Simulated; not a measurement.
# Ionisation potential and electron affinity of SnSe2 (1T monolayer)

Aim: where the band edges of SnSe2 (1T monolayer) lie below the vacuum, level by level.

Program: an electronic-structure code. Level of theory: density functionals and G0W0, plane waves, PAW, Coulomb interaction cut off across the vacuum. Results are calculated unless marked as measured.

## Step 1: The structure

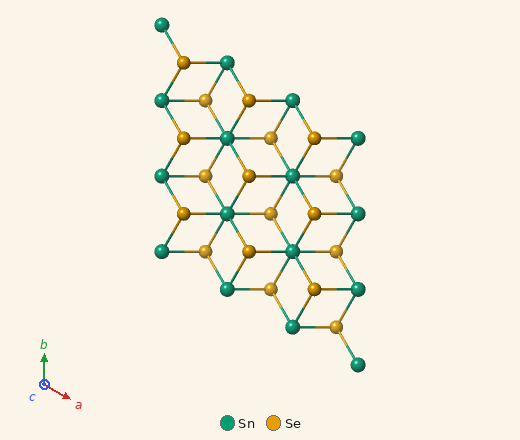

Start, viewed from above; tin teal, selenium orange. 3×3×1 cells are drawn. Some periodic images of atoms are drawn too.

The cell holds 3 atoms: 1 Sn and 2 Se. Its edges and angles: a = 3.869 Å, b = 3.869 Å, c = 29.600 Å, α = 90.0°, β = 90.0°, γ = 120.0°. Vacuum lies along c.

As a file:

```cif
data_structure
_symmetry_space_group_name_H-M 'P 1'
_symmetry_Int_Tables_number 1
_cell_length_a 3.8693
_cell_length_b 3.8693
_cell_length_c 29.6000
_cell_angle_alpha 90.000
_cell_angle_beta 90.000
_cell_angle_gamma 120.000
_cell_volume 383.79
loop_
_atom_site_label
_atom_site_type_symbol
_atom_site_fract_x
_atom_site_fract_y
_atom_site_fract_z
_atom_site_occupancy
Sn1 Sn 0.00000 0.00000 0.50000 1
Se2 Se 0.33333 0.66667 0.55386 1
Se3 Se 0.66667 0.33333 0.44614 1
```

The structure was relaxed with PBE. The runs that relaxed it are not among those shown. The Coulomb interaction is cut off across the vacuum.

## Step 2: PBE, 6×6×1 mesh

The cheap functional maps the bands first; the places of the edges decide which points the dearer methods must see.

This step: DFT, PBE, plane waves, PAW; PAW set soft_1.

Input file input.yaml:

```yaml
crystal:
  lattice:
    - [3.8693422625, 0.0, 0.0]
    - [-1.9346711312, 3.3509486952, 0.0]
    - [0.0, 0.0, 29.6]
  atoms:
    - { symbol: Sn, position: [0.0, 0.0, 0.5] }
    - { symbol: Se, position: [0.3333333333, 0.6666666667, 0.553855976] }
    - { symbol: Se, position: [0.6666666667, 0.3333333333, 0.446144024] }
  periodic: [true, true, false]
kpoints:
  mp_grid: { grid: [6, 6, 1] }
  band_path:
    path:
      - [0, 0, 0]
      - [0.5, 0, 0]
      - [0.3333333333333, 0.3333333333333, 0]
      - [0, 0, 0]
    npoints: 10
hamiltonian:
  xc: pbe
  pseudopotentials: { kind: paw, paw: { folder: soft_1 } }
scf:
  occupations: { method: fermi_dirac, width: 0.02 }
  n_extra_bands: 5
output:
  eigenvalues: true
  write_density: true
  write_potential: true
  elf: true
  volumetric_format: npy
```

Started as:

```sh
$ dft run input.yaml --threads 4 --pin off --max-ram 17510MiB --backend cpu --events-out ev --progress --plain --runs-dir out
```

Numbers of over 12 decimals in the logs are rounded to 6 here.

Output:

```text
scf.n_extra_bands = 5 over 23 filled bands (N_el = 46.0): the run solves 28 bands
Engine: dft, aarch64-unknown-linux-gnu
Pseudopotentials: kind: paw
Pseudopotential: Sn, paw, valence charge 14, recommended cutoff 420 eV (normal), soft_1/Sn.paw
Pseudopotential: Se, paw, valence charge 16, recommended cutoff 420 eV (normal), soft_1/Se.paw
Functional definition: PBE
  parameter kappa = 0.804
  parameter beta = 0.066725
  exchange = pbe_x(kappa = kappa, mu = beta*pi^2/3)
  correlation = pbe_c(beta = beta)
Crystal: 3 atoms, lattice volume = 383.793 Å³
Basis set: ecut = 420 eV, 7587 PW (Γ)
Bands: 28, of which v1, the nominal top of the filled ones, is band 23 counted from 1 (22 counted from 0)
Symmetry: 12 space group operations
Space group: P-3m1 (ITA 164), of the structure as read, at distance tolerance 7.3e-5 Å
k-points: 7 of 36
Non-local potential: Sn, projectors of the file, l = 0: 2, l = 1: 2, l = 2: 2, l = 3: 1
Non-local potential: Se, projectors of the file, l = 0: 2, l = 1: 2, l = 2: 3, l = 3: 1
PAW form: soft (Blöchl's): semilocal exchange-correlation on the pseudo side does not see the compensation charge
PAW one-centre angular grid: Sn, 590 points (default); XC on 64 Gauss nodes
PAW one-centre angular grid: Se, 590 points (default); XC on 64 Gauss nodes
Initial density: superposition of atomic densities (neutral atoms: chi_scale 0, normalization atom)
Initial wavefunctions: pseudopotential atomic-orbital guess
Functional: x = pbe(κ = 0.804, μ = 0.219515), c = pbe(β = 0.066725)
iter 1 solved again at ethr=2.33e-3 eV; its pass at ethr=3.10e-3 eV (dr2=1.07e0 eV) is discarded
SCF iter   1: F=—  HF=-16963.759341 eV  |F-HF|=—  |Δ(HF+E_count)|=         —  Δρ=1.35e-2  dr2=1.07e0  ethr=2.33e-3  ⟨swp⟩=1.4  Hψ=1496  notcnv=0
preconditioner: auto → Resta (q_TF=auto, 1.916 Å⁻¹)  ε∞=1.4  [insulator: Δε(μ)=1.104 eV  Ē_g=15.492 eV  σ=0.020 eV  W_gap=1.00  n_scr=36 (ndim 8)  ℏωp=9.7 eV  f_vac=0.764  D(μ)=0.00/eV (n_scr^D=0)  ε∞_Penn≈1.4  vacuum switching on, ρ_ref=1.7e-2 e/Å³]
SCF iter   2: F=—  HF=-16963.494315 eV  |F-HF|=—  |Δ(HF+E_count)|=   2.65e-1  Δρ=5.86e-3  dr2=1.60e-1  ethr=2.32e-3  ⟨swp⟩=4.0  Hψ=377  notcnv=0
SCF iter   3: F=—  HF=-16963.474900 eV  |F-HF|=—  |Δ(HF+E_count)|=   1.94e-2  Δρ=3.12e-3  dr2=3.77e-2  ethr=3.48e-4  ⟨swp⟩=3.6  Hψ=413  notcnv=0  defer=6
SCF iter   4: F=—  HF=-16963.472008 eV  |F-HF|=—  |Δ(HF+E_count)|=   2.89e-3  Δρ=9.05e-4  dr2=2.53e-3  ethr=8.20e-5  ⟨swp⟩=3.0  Hψ=313  notcnv=0  defer=6
SCF iter   5: F=—  HF=-16963.472253 eV  |F-HF|=—  |Δ(HF+E_count)|=   2.45e-4  Δρ=1.44e-4  dr2=8.96e-5  ethr=5.50e-6  ⟨swp⟩=2.6  Hψ=311  notcnv=0  defer=6
SCF iter   6: F=—  HF=-16963.472254 eV  |F-HF|=—  |Δ(HF+E_count)|=   1.55e-6  Δρ=4.50e-5  dr2=6.68e-6  ethr=1.95e-7  ⟨swp⟩=3.3  Hψ=363  notcnv=0  defer=6
SCF iter   7: F=—  HF=-16963.472258 eV  |F-HF|=—  |Δ(HF+E_count)|=   3.86e-6  Δρ=1.30e-5  dr2=3.15e-7  ethr=1.45e-8  ⟨swp⟩=3.1  Hψ=323  notcnv=0  defer=6
SCF iter   8: F=-16963.472259 eV  HF=-16963.472259 eV  |F-HF|=3.70e-9  |Δ(HF+E_count)|=   3.60e-7  Δρ=1.39e-6  dr2=1.28e-8  ethr=2.17e-10  ⟨swp⟩=12.1  Hψ=740  notcnv=0
SCF 1 converged in 8 iterations: F = -16963.472259 eV  dr2 = 1.28e-8
[...]
NSCF: frozen V_eff on 31 k-points
WARN: The output density's exchange-correlation potential varies sharply where the density is thin. Do not read a vacuum level from v_tot or v_xc, or from such a field of the output density. On a cell that repeats whose density bears no net charge and no dipole along the vacuum's axis use v_es (v_loc + v_h of the components); under efield.dipole_correction with no amplitude use v_es + v_field, which holds any externa [...]
SCF converged after 8 iterations
Free energy (F): -16963.472259 eV
Harris-Foulkes:  -16963.472259 eV  (|F-HF|=3.70e-9)
Internal energy: -16963.472259 eV  (E = F + TS)
E sigma→0 (E₀):  -16963.472259 eV
Fermi energy:    -5.647700 eV
--- Per-component energies (eV) ---
  E_band       = -1499.407380
  E_kinetic    = 388.375711
  E_local      = -91698.686956  (includes V_loc(G=0)·N_el)
  E_nonlocal   = -563.659934
  E_hartree    = 45668.502128
  E_xc         = -294.643927
  E_vxc        = -259.219188  (∫ρ·V_xc dr)
  E_paw        = -8631.812991  (= ΣΔE_a)
  E_vpaw       = -703.239772  (= ΣTr[D̂ρ^β])
  E_aug_tail   = -0.000464  (compensation charges beyond the density's cutoff)
  E_ewald      = 38168.454174
  E_smearing   = -0.000000  (= −TS)
  E_closure    = -0.000000  (closes the sum)
  Σ components = -16963.472259   (vs F -16963.472259, Δ=0.00e0)
--- Band table (eV; the first three rows and the last of 7) ---
  k-point 0: bands = [... 19 lower, -6.5087, -6.5087, -6.1288, -6.1288, -4.5443, -2.9964, -1.4759, -1.4759, ... 1 higher]
  k-point 1: bands = [... 19 lower, -7.2331, -7.1499, -6.9102, -6.0536, -3.8870, -2.2294, -1.1711 (-1.1711°), -0.9487, ... 1 higher]
  k-point 2: bands = [... 19 lower, -8.1856, -7.9027, -6.7108, -6.2434, -4.7568, -1.8890, -0.6100, -0.3855, ... 1 higher]
  k-point 6: bands = [... 19 lower, -9.5527, -9.1768, -6.8237, -6.8237, -4.2366, -0.7720, -0.7720, 0.4898, ... 1 higher]
  ° read free of the cell's end (the report's vacuum.weakly_bound_levels)
```

It took 3.4 s on 4 threads of Arm Neoverse V1, shared host; peak memory 0.67 GiB; 13 s of CPU time.

Numbers from this step:

| Item | Value |
| --- | --- |
| filled bands | 23 |
| gap | 0.7903 eV |
| valence top at | k = (0.150, 0.000, 0.000) |
| conduction bottom at | M |
| least direct gap | 1.102 eV |
| cell height | 29.60 Å |
| thickness between outer atoms | 3.188 Å |
| ionisation potential (top face) | 6.046 eV |
| electron affinity (top face) | 5.256 eV |

The gap is indirect, with the least direct gap 0.31 eV higher.

Table of planar mean of the electrostatic potential energy by height above the sheet's middle:

```csv
height above the sheet's middle (Å),planar mean of the electrostatic potential energy (eV)
-6,-8.7e-5
-5,-0.00174
-4,-0.0328
-3,-0.638
-2,-6.30
-1,-9.14
0,-10.2
1,-9.14
2,-6.30
3,-0.638
4,-0.0328
5,-0.00174
6,-8.7e-5
```

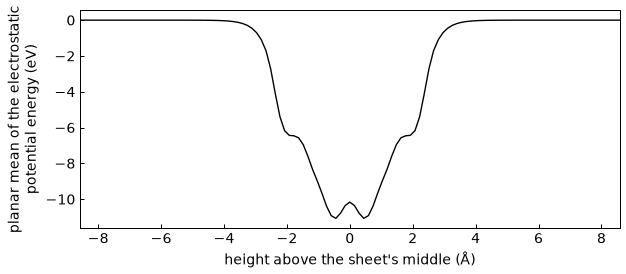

Planar mean of the electrostatic potential energy against height above the sheet's middle.

## Step 3: r2SCAN, 9×9×1 mesh

r2SCAN sits between gradient functionals and hybrids in what it does to gaps, at little more than semilocal cost.

This step: DFT, r2SCAN, plane waves, PAW; PAW set soft_1.

Input file input.yaml:

```yaml
crystal:
  lattice:
    - [3.8693422625, 0.0, 0.0]
    - [-1.9346711312, 3.3509486952, 0.0]
    - [0.0, 0.0, 29.6]
  atoms:
    - { symbol: Sn, position: [0.0, 0.0, 0.5] }
    - { symbol: Se, position: [0.3333333333, 0.6666666667, 0.553855976] }
    - { symbol: Se, position: [0.6666666667, 0.3333333333, 0.446144024] }
  periodic: [true, true, false]
kpoints:
  mp_grid: { grid: [9, 9, 1] }
  band_path:
    path:
      - [0.0, 0.0, 0.0]
      - [0.5, 0.0, 0.0]
      - [0.3333333333, 0.3333333333, 0.0]
      - [0.15, 0.0, 0.0]
    npoints: 1
hamiltonian:
  xc: r2scan
  pseudopotentials: { kind: paw, paw: { folder: soft_1 } }
scf:
  occupations: { method: fixed }
  n_extra_bands: 5
output:
  eigenvalues: true
```

Output:

```text
[...]
Crystal: 3 atoms, lattice volume = 383.793 Å³
Basis set: ecut = 500 eV, 9677 PW (Γ), exchange–correlation on 120×120×864 points (64 copies of the dense FFT grid, shifted against one another)
Bands: 28, of which v1, the nominal top of the filled ones, is band 23 counted from 1 (22 counted from 0)
Symmetry: 12 space group operations
[...]
k-points: 12 of 81
[...]
SCF iter   8: F=-16996.190872 eV  HF=-16996.190872 eV  |F-HF|=1.69e-8  |Δ(HF+E_count)|=   1.03e-7  Δρ=1.78e-6  dr2=1.77e-8  dr2_τ=4.36e-10  ethr=2.17e-10  ⟨swp⟩=20.7  Hψ=2072  notcnv=0
SCF 1 converged in 8 iterations: F = -16996.190872 eV  dr2 = 1.77e-8
[...]
NSCF: frozen V_eff on 4 k-points
SCF converged after 8 iterations
Free energy (F): -16996.190872 eV
[...]
Internal energy: -16996.190872 eV  (E = F + TS)
E sigma→0 (E₀):  -16996.190872 eV
Fermi energy:    -6.380063 eV
[...]
--- Band table (eV; the first three rows and the last of 12) ---
  k-point 0: bands = [... 19 lower, -6.8601, -6.8601, -6.4642, -6.4642, -4.4752, -2.7923, -1.4029, -1.4029, ... 1 higher]
  k-point 1: bands = [... 19 lower, -7.3726, -7.2240, -7.0090, -6.3801, -3.9875, -2.2049, -1.4394 (-1.4394°), -1.1263, ... 1 higher]
  k-point 2: bands = [... 19 lower, -8.0072, -7.8041, -7.1872, -6.4352, -4.1038, -1.8548, -0.5850 (-0.5850°), -0.4937, ... 1 higher]
  k-point 11: bands = [... 19 lower, -9.9453, -9.5811, -7.1646, -7.1646, -4.2737, -0.5760, -0.5760, 0.6921, ... 1 higher]
  ° read free of the cell's end (the report's vacuum.weakly_bound_levels)
```

Run time: 7 s. Hardware: 4 threads; peak memory 1.4 GiB.

This step gave:

| Item | Value |
| --- | --- |
| gap | 1.069 eV |
| valence top at | k = (0.150, 0.000, 0.000) |
| conduction bottom at | M |
| least direct gap | 1.384 eV |
| cell height | 29.6 Å |
| thickness between outer atoms | 3.188 Å |
| ionisation potential (top face) | 6.380 eV |
| electron affinity (top face) | 5.311 eV |

The gap stands +0.28 eV against PBE.

## Step 4: HSE06, 3×3×1 mesh

The screened hybrid is the usual rung above semilocal functionals: a quarter of exact exchange, cut off beyond a few ångström.

This step: DFT, HSE06, plane waves, PAW; PAW set soft_1.

Changes to input.yaml since step 3:

```diff
@@ -11,3 +11,3 @@
 kpoints:
-  mp_grid: { grid: [9, 9, 1] }
+  mp_grid: { grid: [3, 3, 1] }
   band_path:
@@ -20,3 +20,3 @@
 hamiltonian:
-  xc: r2scan
+  xc: hse06
   pseudopotentials: { kind: paw, paw: { folder: soft_1 } }
@@ -25,2 +25,3 @@
   n_extra_bands: 5
+  convergence: { dr2_threshold: 1.0e-10 }
 output:
```

Output:

```text
[...]
exact exchange: scf.exx.singularity resolves to wigner_seitz, which cuts the screened interaction at the faces of the exchange supercell's Wigner-Seitz cell, so that each pair interacts once, at the shortest of its separations (the periodic images that this leaves out come, for a point-like exchange hole, to about 0.001 eV on a filled level). The cut falls within the interaction's reach, and what an exchange supercel [...]
[...]
Internal energy: -16970.199237 eV  (E = F + TS)
E sigma→0 (E₀):  -16970.199237 eV
Fermi energy:    -6.634824 eV
[...]
--- Band table (eV) ---
  k-point 0: bands = [... 19 lower, -7.0810, -7.0810, -6.6348, -6.6348, -4.2529, -2.6364, -1.0669, -1.0669, ... 1 higher]
  k-point 1: bands = [... 19 lower, -8.8723, -8.5992, -7.2731, -6.7485, -4.5354, -1.4940, -0.2405, 0.1198, ... 1 higher]
  k-point 2: bands = [... 19 lower, -10.3568, -9.9634, -7.3740, -7.3740, -3.9751, -0.3316, -0.3316, 1.0539, ... 1 higher]
  the weakly bound empty levels are not read free of the cell's end (exact_exchange)
[key lines of the parts left out:]
Free energy (F): -16970.199237 eV
```

Run time: 42 s. Hardware: 4 threads; peak memory 2.3 GiB.

This step gave:

- gap: 1.460 eV
- valence top at: k = (0.150, 0.000, 0.000)
- conduction bottom at: M
- least direct gap: 1.798 eV
- ionisation potential (top face): 6.539 eV
- electron affinity (top face): 5.079 eV

The gap stands +0.67 eV against PBE.

## Step 5: PBE0, 3×3×1 mesh

PBE0 differs from HSE06 by long-range exchange, so the pair shows what that tail is worth.

This step: DFT, PBE0, plane waves, PAW; PAW set soft_1.

Changes to input.yaml since step 4:

```diff
@@ -20,3 +20,3 @@
 hamiltonian:
-  xc: hse06
+  xc: pbe0
   pseudopotentials: { kind: paw, paw: { folder: soft_1 } }
@@ -25,4 +25,7 @@
   n_extra_bands: 5
-  convergence: { dr2_threshold: 1.0e-10 }
 output:
   eigenvalues: true
+  write_density: true
+  write_potential: true
+  elf: true
+  volumetric_format: npy
```

Output:

```text
[...]
Crystal: 3 atoms, lattice volume = 383.793 Å³
Basis set: ecut = 420 eV, 7587 PW (Γ)
Bands: 28, of which v1, the nominal top of the filled ones, is band 23 counted from 1 (22 counted from 0)
Symmetry: 12 space group operations
[...]
k-points: 3 of 9
[...]
SCF iter   6: F=-16963.079762 eV  HF=-16963.079750 eV  |F-HF|=1.22e-5  |Δ(HF+E_count)|=   8.87e-5  Δρ=7.79e-5  dr2=1.43e-5  ethr=1.18e-6  ⟨swp⟩=3.7  Hψ=205  notcnv=0  defer=1
[...]
Internal energy: -16969.320987 eV  (E = F + TS)
E sigma→0 (E₀):  -16969.320987 eV
Fermi energy:    -6.996395 eV
[...]
--- Band table (eV) ---
  k-point 0: bands = [... 19 lower, -7.4561, -7.4561, -6.9964, -6.9964, -3.9157, -2.2860, -0.6999, -0.6999, ... 1 higher]
  k-point 1: bands = [... 19 lower, -9.2589, -8.9864, -7.6426, -7.1120, -4.1891, -1.1406, 0.1150, 0.4946, ... 1 higher]
  k-point 2: bands = [... 19 lower, -10.7585, -10.3613, -7.7407, -7.7407, -3.6197, 0.0320, 0.0320, 1.4330, ... 1 higher]
  the weakly bound empty levels are not read free of the cell's end (exact_exchange)
[key lines of the parts left out:]
Free energy (F): -16969.320987 eV
```

Run time: 43 s. Hardware: 4 threads; peak memory 2.3 GiB.

Numbers from this step:

```yaml
gap: 2.134 eV
valence_top_at: k = (0.150, 0.000, 0.000)
conduction_bottom_at: M
least_direct_gap: 2.522 eV
ionisation_potential_top_face: 6.881 eV
electron_affinity_top_face: 4.747 eV
```

The gap stands +1.34 eV against PBE.

(Continued in part 2 of 2.)

[Paths, hosts, dates, memory and timing lines, banners, echoed tables and standing remarks are left out of the program output.]

[Logs are printed without paths, hosts, clocks, repeated set-up lines and the standing remarks that a program may print on its own settings, such as how far it seeks lower states.]

[Runs of the session that timed out or met a known fault of the program may be left out.]

[Cells called generated may have been cut or substituted from an entry of the Crystallography Open Database or the Materials Project.]

[Hosts, paths, dates, database ids (printed as entryN), source tags and the programs' standing remarks are cut or masked in the printed files.]
